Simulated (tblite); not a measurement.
# Molecular dynamics of C3H8FNOSi (part 1 of 3)

C3H8FNOSi, SMILES C=N[Si@H](F)OCC, computed with GFN2-xTB Langevin dynamics, gas phase (tblite 0.8.0).

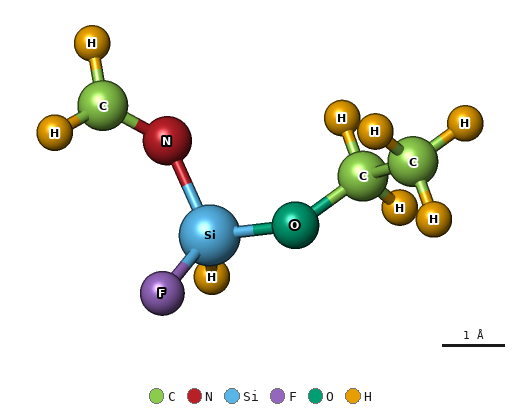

Figure 1. The structure as given in the input (ball-and-stick view, seen at a tilt).

Input
```
{"job": {"kind": "md", "xc": "GFN2-xTB", "basis": "xTB", "temperature": 300, "steps": 2000, "every": 50}, "charge": 0, "multiplicity": 1}
C      2.844223     0.840576     0.746474
N      1.824422     0.135112     0.882691
Si     1.073866    -1.129226    -0.014995
F      1.701461    -1.448638    -1.459878
O     -0.410227    -0.687339    -0.437413
C     -1.455869    -0.168883     0.340172
C     -2.416847     0.598162    -0.554927
H      3.543193     0.768652    -0.091343
H      3.076534     1.588259     1.502579
H      1.182128    -2.328617     0.789802
H     -1.971501    -1.003581     0.830555
H     -1.051147     0.488561     1.116581
H     -3.230272     1.007740     0.037449
H     -1.889588     1.409792    -1.049404
H     -2.824789    -0.062579    -1.314945
```

The first line tells a small driver script what to run in tblite; the rest is the geometry in Å.

Run on 1 CPU thread, shared host.

Run as:
```bash
OMP_NUM_THREADS=1 python <driver script> task.json out
```

Output
```
t/fs     T/K      E/eV
    0.0   239.3   -654.35659
   25.0   151.1   -654.02533
   50.0   186.5   -653.88224
   75.0   257.7   -653.93421
  100.0   229.6   -653.74874
  125.0   326.2   -653.94479
  150.0   304.0   -653.81836
  175.0   256.2   -653.89052
  200.0   255.8   -653.85058
  225.0   409.3   -653.85500
  250.0   320.2   -653.76399
  275.0   432.5   -653.83754
  300.0   341.6   -653.59108
  325.0   409.4   -653.43185
  350.0   456.5   -653.66604
  375.0   478.2   -653.58729
  400.0   613.5   -653.67113
  425.0   398.4   -653.23454
  450.0   342.4   -653.43316
  475.0   347.1   -653.72067
  500.0   398.0   -653.90396
  525.0   403.6   -653.90475
  550.0   272.0   -653.64625
  575.0   423.7   -653.81682
  600.0   426.0   -653.73431
  625.0   489.1   -653.61845
  650.0   451.2   -653.59438
  675.0   484.5   -653.64777
  700.0   472.8   -653.61448
  725.0   512.8   -653.65644
  750.0   627.0   -653.67816
  775.0   408.7   -653.44603
  800.0   454.1   -653.56308
  825.0   469.6   -653.58048
  850.0   410.7   -653.38410
  875.0   376.7   -653.45539
  900.0   456.4   -653.80690
  925.0   419.6   -653.79304
  950.0   341.8   -653.76814
  975.0   431.3   -653.80823
 1000.0   357.2   -653.47493
```

Trajectory as extended XYZ (Å, eV, eV/Å), 41 frames, from step=0 to step=40
```
15
Properties=species:S:1:pos:R:3:forces:R:3 step=0 time_fs=0.0 energy=-654.35659 temperature=239.3
C     2.8442    0.8406    0.7465   -0.0037  -0.0065   0.0026
N     1.8244    0.1351    0.8827   -0.0005  -0.0016   0.0001
Si    1.0739   -1.1292   -0.0150    0.0012   0.0047   0.0034
F     1.7015   -1.4486   -1.4599    0.0026   0.0007   0.0014
O    -0.4102   -0.6873   -0.4374    0.0029  -0.0019  -0.0019
C    -1.4559   -0.1689    0.3402    0.0019  -0.0005  -0.0012
C    -2.4168    0.5982   -0.5549   -0.0006  -0.0013  -0.0004
H     3.5432    0.7687   -0.0913    0.0086   0.0039  -0.0029
H     3.0765    1.5883    1.5026    0.0028  -0.0009  -0.0040
H     1.1821   -2.3286    0.7898   -0.0009   0.0006  -0.0003
H    -1.9715   -1.0036    0.8306   -0.0064   0.0052   0.0031
H    -1.0511    0.4886    1.1166   -0.0002  -0.0035   0.0041
H    -3.2303    1.0077    0.0374   -0.0004  -0.0009   0.0001
H    -1.8896    1.4098   -1.0494   -0.0088   0.0040   0.0015
H    -2.8248   -0.0626   -1.3149    0.0016  -0.0019  -0.0058
15
Properties=species:S:1:pos:R:3:forces:R:3 step=1 time_fs=25.0 energy=-654.02533 temperature=151.1
C     2.9391    0.7444    0.6946   -1.3013  -1.3157  -0.4145
N     1.8478    0.1553    0.9136    0.3109   0.0514  -0.6827
Si    1.0637   -1.0833    0.0040    0.0705  -0.8284  -0.5561
F     1.7281   -1.4175   -1.4497   -0.2330   0.2621   0.5006
O    -0.4310   -0.6909   -0.4541    0.1456   0.2884   0.3038
C    -1.4933   -0.1845    0.3372    0.7831   1.0542  -0.3000
C    -2.4807    0.5676   -0.5581    0.6739   1.6493   1.3621
H     3.6772    0.5252   -0.0563    0.1493  -0.3345  -0.4582
H     3.1179    1.5518    1.3017    0.7812   1.8639   1.4244
H     1.1855   -2.3520    0.7177   -0.0847   0.2114   0.0020
H    -2.0090   -1.0448    0.7259   -0.1220  -0.2387   0.7382
H    -1.0755    0.5030    1.1164   -0.3559  -0.7248  -0.3277
H    -3.1914    1.1539    0.0606    0.3751  -0.4541  -0.2381
H    -1.9839    1.2949   -1.2174   -0.1016  -0.5687   0.1296
H    -2.9878   -0.1866   -1.0515   -1.0911  -0.9157  -1.4835
15
Properties=species:S:1:pos:R:3:forces:R:3 step=2 time_fs=50.0 energy=-653.88224 temperature=186.5
C     2.9788    0.7016    0.6754    0.4929  -0.0241   0.4094
N     1.8567    0.1706    0.8228    0.1506  -0.4530  -0.5532
Si    1.0288   -1.0967   -0.0254   -0.5313  -0.0142   1.4739
F     1.7363   -1.3387   -1.4053    0.3911  -0.4668  -1.1210
O    -0.4713   -0.6874   -0.4666    0.7820  -0.3575   0.2102
C    -1.4813   -0.1966    0.3716    1.1415   0.9575   0.3949
C    -2.4648    0.5072   -0.5134    0.4048   1.8286   0.7508
H     3.7710    0.6221   -0.1212   -1.0490  -0.2597   0.2723
H     3.2973    1.2849    1.5279    0.2679   0.5424   0.0692
H     1.0789   -2.2778    0.9142    0.0330   0.6846  -0.6871
H    -1.8452   -1.0292    0.9791   -0.2568   0.2773   0.0231
H    -1.0632    0.6384    1.0156   -0.0591  -1.1745  -0.1127
H    -2.9477    1.2568    0.1348   -0.5151  -0.4496  -0.4027
H    -1.8610    1.1358   -1.2080   -0.6186  -0.8316   0.0181
H    -3.1383   -0.1742   -0.9549   -0.6339  -0.2596  -0.7451
15
Properties=species:S:1:pos:R:3:forces:R:3 step=3 time_fs=75.0 energy=-653.93421 temperature=257.7
C     3.0655    0.6455    0.6897    1.1445   0.7370   1.8499
N     1.9343    0.1434    0.8052   -0.2007  -0.0715  -0.1838
Si    1.0124   -1.0725   -0.0007    1.7627  -0.5334  -1.1037
F     1.6529   -1.2773   -1.5146   -0.4011  -0.1176   0.8676
O    -0.4750   -0.7495   -0.4251   -0.3141   0.6868  -0.1682
C    -1.4561   -0.1406    0.3889    1.0516   0.3731  -0.1525
C    -2.5082    0.5059   -0.4685   -0.6605   0.1421   0.2906
H     3.8599    0.4733   -0.0740   -0.8034   0.0616   0.2382
H     3.4273    1.2852    1.6118   -0.5086  -0.7660  -1.6883
H     1.2182   -2.2894    0.7905   -0.1325   0.2537  -0.1739
H    -1.8236   -0.9658    0.9379   -0.9283  -0.6343   1.0288
H    -0.9720    0.5705    1.0792   -0.1621  -0.0771  -0.2178
H    -3.1329    1.1775    0.1779    0.3512  -0.7484  -0.8077
H    -2.0469    1.0807   -1.2667   -0.0069   0.0975   0.1077
H    -3.0740   -0.3177   -0.9257   -0.1917   0.5964   0.1130
15
Properties=species:S:1:pos:R:3:forces:R:3 step=4 time_fs=100.0 energy=-653.74874 temperature=229.6
C     3.1252    0.6759    0.7708   -0.9645   0.2736  -0.5163
N     1.9745    0.1643    0.8417    0.0471   0.1181   0.0909
Si    1.1405   -1.0994   -0.0723   -0.9369   2.5737   0.4488
F     1.4722   -1.2586   -1.6096    0.6227   0.0549  -0.9794
O    -0.4127   -0.7150   -0.2904   -0.6495   0.8483   0.1249
C    -1.5359   -0.1712    0.4473    1.6833   0.4568  -0.2893
C    -2.6110    0.4682   -0.4632    1.5376  -1.7745  -0.1343
H     3.7954    0.3266    0.0176    0.9927  -0.2453  -0.4283
H     3.4726    1.6108    1.2692   -0.6893  -0.8968   0.1669
H     1.2768   -2.3754    0.4087    0.3732  -1.8987   1.0064
H    -1.7837   -0.9973    1.0772   -1.1553  -0.5234   0.2860
H    -1.1482    0.5963    1.1323    0.0708   0.1132  -0.1797
H    -3.2971    1.0132    0.1292   -0.7420   0.1763   0.3311
H    -2.1098    1.1084   -1.1563    0.3735   0.6706  -0.2164
H    -3.0169   -0.3222   -1.0903   -0.5633   0.0531   0.2888
15
Properties=species:S:1:pos:R:3:forces:R:3 step=5 time_fs=125.0 energy=-653.94479 temperature=326.2
C     3.1052    0.6243    0.8381    0.1306   0.5063  -0.1393
N     1.9780    0.1152    0.7915   -0.5706   0.2535   0.7445
Si    1.1245   -1.0390   -0.1261    0.8525  -1.2025   0.1257
F     1.3912   -1.2544   -1.7227    0.0569   0.1300   0.7130
O    -0.3769   -0.5972   -0.1766   -0.8101   0.2194  -0.4638
C    -1.5253   -0.2587    0.5317    0.8699   1.1516   0.3281
C    -2.5058    0.4057   -0.4635    0.6082  -0.4929   0.6577
H     3.7839    0.4530    0.0447    1.1888  -0.0779  -0.8134
H     3.4494    1.3443    1.5824   -0.3970  -0.2615   0.2229
H     1.4969   -2.2995    0.6016   -0.3363   0.5108  -0.5388
H    -1.8575   -1.1583    1.0273   -0.7708  -0.4676  -0.2058
H    -1.2680    0.4140    1.4045   -0.0960  -0.0977  -0.8990
H    -3.3695    0.6742    0.1208   -0.4479   0.1360  -0.2613
H    -2.0884    1.2675   -0.9880    0.1541  -0.0157   0.5665
H    -2.7062   -0.3095   -1.2451   -0.4322  -0.2917  -0.0371
15
Properties=species:S:1:pos:R:3:forces:R:3 step=6 time_fs=150.0 energy=-653.81836 temperature=304.0
C     3.1668    0.5675    0.8507   -0.6329  -1.2978  -0.6345
N     2.0103    0.0710    0.7317    1.6489   0.6919   0.7778
Si    1.1041   -1.0572   -0.1407   -0.2264  -1.1592  -0.7615
F     1.3545   -1.1539   -1.7467    0.1587   0.0438   0.3893
O    -0.4012   -0.5698   -0.2022   -0.1440  -0.0612  -0.2512
C    -1.5197   -0.2808    0.5744    0.7989   0.5274   0.3512
C    -2.4778    0.4329   -0.3620   -1.4293  -0.5316   0.0220
H     3.9798    0.4722    0.0998   -0.4741   0.1401   0.1321
H     3.4763    0.9838    1.7920   -0.1040   0.5065   0.2627
H     1.2416   -2.4835    0.3124    0.1344   0.9140  -0.0701
H    -1.9108   -1.2164    0.9789   -0.3747  -0.1422  -0.2660
H    -1.1846    0.2803    1.4514   -0.1529   0.4215   0.0337
H    -3.5423    0.2872    0.0248    1.2987   0.0545  -0.9267
H    -2.3599    1.4867   -0.6034    0.4319   0.0779   0.8169
H    -2.2329   -0.0456   -1.3197   -0.9331  -0.1857   0.1242
15
Properties=species:S:1:pos:R:3:forces:R:3 step=7 time_fs=175.0 energy=-653.89052 temperature=256.2
C     3.1748    0.4916    0.7775    0.4915  -0.4151   0.0815
N     2.0580   -0.0744    0.8527    0.4427   0.4793  -0.9239
Si    1.0864   -1.0776   -0.1796   -0.2092   0.2510   0.2663
F     1.4231   -1.0746   -1.7533    0.0742   0.1405   0.1193
O    -0.4241   -0.5313   -0.2380    0.9550  -0.3585  -0.8972
C    -1.5229   -0.2602    0.5477    0.4179  -0.0223   0.4159
C    -2.5656    0.4675   -0.2649    0.7376   2.1908  -0.1432
H     4.0906    0.2537    0.1141   -1.4720   0.1642   0.5009
H     3.3698    1.2655    1.5221    0.1926  -0.0351  -0.0331
H     1.2870   -2.4219    0.2630   -0.0921  -0.4731   0.1074
H    -1.8684   -1.1868    0.9987   -0.2977  -0.2621   0.0101
H    -1.1818    0.3982    1.3351    0.0121   0.1332   0.6912
H    -3.5658    0.2692    0.0583   -0.4032  -0.4598  -0.3591
H    -2.4059    1.5619   -0.0717   -0.2595  -0.6312  -0.0505
H    -2.3280    0.4159   -1.3312   -0.5900  -0.7018   0.2143
15
Properties=species:S:1:pos:R:3:forces:R:3 step=8 time_fs=200.0 energy=-653.85058 temperature=255.8
C     3.1208    0.4068    0.7040    1.7841   1.6402  -1.2985
N     2.0254   -0.1229    0.8481   -1.4494  -1.3548  -0.4025
Si    1.0953   -1.1534   -0.2114   -1.7858   2.0242   0.5423
F     1.5363   -0.9799   -1.7275    0.1107  -0.0937  -0.4686
O    -0.4396   -0.5065   -0.3037    1.5721  -0.0015  -0.1829
C    -1.4822   -0.2103    0.5891   -0.7605  -1.2476  -0.3064
C    -2.6361    0.5690   -0.1024    1.6089   1.3405  -0.2047
H     3.8180    0.3793   -0.2512   -1.0417  -0.2105   1.5700
H     3.3663    1.1593    1.4563    0.5878  -0.2022  -0.0592
H     1.1841   -2.4865    0.2180    0.0317  -0.9762   0.2078
H    -1.8993   -1.2171    0.8138   -0.0649   0.3521   0.3437
H    -1.1184    0.2153    1.5253    0.0178   0.2785  -0.1750
H    -3.5882    0.2752    0.2791   -0.3977  -0.2083   0.1389
H    -2.5399    1.6881   -0.0158    0.0491  -1.0590   0.2392
H    -2.5411    0.3860   -1.1710   -0.2621  -0.2817   0.0560
15
Properties=species:S:1:pos:R:3:forces:R:3 step=9 time_fs=225.0 energy=-653.85500 temperature=409.3
C     3.0625    0.3731    0.6196   -0.2104   0.5029  -1.9038
N     1.9686   -0.2153    0.8122    1.6894   0.5501   0.7761
Si    1.0156   -1.1540   -0.2231   -0.5904  -0.3489  -0.8965
F     1.6051   -0.9163   -1.7003   -0.1736  -0.2295  -0.2684
O    -0.4128   -0.3975   -0.3485    1.6823  -0.3192  -1.4907
C    -1.3679   -0.2653    0.5873   -2.0665   0.1113   1.0279
C    -2.5997    0.5473    0.0546    0.6505  -0.4875  -1.1448
H     3.5888    0.5170   -0.4548   -0.9174  -0.5903   2.0065
H     3.4820    0.9789    1.4047    0.2362  -0.0327   0.2132
H     1.0859   -2.6014    0.0726   -0.1468   0.6496  -0.0539
H    -1.6575   -1.2926    0.8732   -0.4050   0.2939   0.2812
H    -0.9669    0.2513    1.4777   -0.1919  -0.1368  -0.0695
H    -3.4602    0.4383    0.7213    0.3762   0.1183  -0.2225
H    -2.2674    1.5910   -0.0335   -0.3856  -0.3091   0.1316
H    -2.8913    0.2190   -1.0072    0.4529   0.2279   1.6136
15
Properties=species:S:1:pos:R:3:forces:R:3 step=10 time_fs=250.0 energy=-653.76399 temperature=320.2
C     2.9766    0.3864    0.5237    1.5526  -1.6032  -1.4578
N     1.9990   -0.3247    0.8894    0.6852   1.0980  -0.3594
Si    0.9521   -1.0920   -0.2659    1.2170  -1.5487  -0.5111
F     1.6214   -0.9207   -1.7434   -0.4398  -0.0582   0.4624
O    -0.4070   -0.2790   -0.3566    0.2716  -0.3391  -0.2150
C    -1.3194   -0.2951    0.6890   -0.2157   0.4986   0.5224
C    -2.5111    0.4631    0.1254    0.0609  -0.1417   1.0267
H     3.4885    0.2568   -0.5520   -1.2078   0.5258   1.6384
H     3.6881    0.8940    1.1840   -0.8396   0.0366   0.1916
H     0.8573   -2.5988   -0.0463    0.0548   1.2420  -0.0895
H    -1.5719   -1.3355    0.9800    0.0906   0.4801  -0.0576
H    -0.8665    0.2372    1.5756   -0.4847  -0.4975  -0.6232
H    -3.2112    0.6127    0.9478   -0.0758   0.4562  -0.2828
H    -2.1061    1.3756   -0.3162   -0.4864  -0.0438   0.2027
H    -2.9853   -0.1437   -0.6211   -0.1829  -0.1050  -0.4475
15
Properties=species:S:1:pos:R:3:forces:R:3 step=11 time_fs=275.0 energy=-653.83754 temperature=432.5
C     3.0492    0.3377    0.5534    1.3211   0.8674  -1.0352
N     2.0484   -0.3335    0.8351    0.1371  -0.0305   0.3102
Si    1.0132   -1.0592   -0.3235   -0.9855  -0.2830   0.5856
F     1.5972   -0.9782   -1.8054   -0.1042   0.0307  -0.2533
O    -0.3597   -0.2086   -0.3101   -1.3997  -0.4101   1.2327
C    -1.4112   -0.2454    0.7599    1.9554  -0.2510  -0.8416
C    -2.6458    0.3833    0.2007   -0.6636  -1.2433  -0.0900
H     3.4500    0.5442   -0.4637   -0.4567  -0.3873  -0.0022
H     3.7037    0.8478    1.2352   -0.1697  -0.0438   1.0087
H     0.8057   -2.4182    0.1374    0.1399  -0.0809  -0.2247
H    -1.6414   -1.2759    1.0608    0.4717   0.0536  -0.1805
H    -0.9810    0.2668    1.6351   -0.1521   0.0440  -0.3676
H    -3.2688    0.7043    0.9991   -0.2217   1.0913   0.6219
H    -2.3886    1.0921   -0.5516   -0.1078   0.6694  -0.1441
H    -3.2757   -0.4006   -0.2248    0.2359  -0.0266  -0.6200
15
Properties=species:S:1:pos:R:3:forces:R:3 step=12 time_fs=300.0 energy=-653.59108 temperature=341.6
C     3.1989    0.3795    0.6632   -1.0228  -0.2197  -0.1360
N     2.1186   -0.2522    0.7267   -0.0326  -0.0491   0.8178
Si    0.9892   -1.0536   -0.3195    1.3535   1.1352  -0.2398
F     1.6144   -0.9376   -1.7982   -0.1433   0.3230  -0.5021
O    -0.3711   -0.2334   -0.3049   -1.7193  -0.1106   0.0989
C    -1.4187   -0.2710    0.6842    0.0181  -1.3433  -0.7203
C    -2.8080    0.2460    0.2461    0.0111  -1.5419  -0.4307
H     3.7293    0.5474   -0.2304    0.6878  -0.0837  -1.5136
H     3.6650    0.9289    1.4573   -0.2512  -0.1205   0.9916
H     0.8101   -2.4361   -0.3359   -0.0764  -1.3790   0.5834
H    -1.4939   -1.2842    1.1976    0.0377   0.7660  -0.9502
H    -1.0236    0.3623    1.4142    0.2734   1.2643   1.4515
H    -3.2688    0.5611    1.1515   -0.2094   1.0382   0.5721
H    -2.7116    1.0032   -0.5307   -0.1351  -0.0885   0.3606
H    -3.5504   -0.5441   -0.0601    1.2086   0.4095  -0.3833
```

The tblite run behind this (15 atoms in its input) took 41 s of wall time on one thread (processor not recorded).
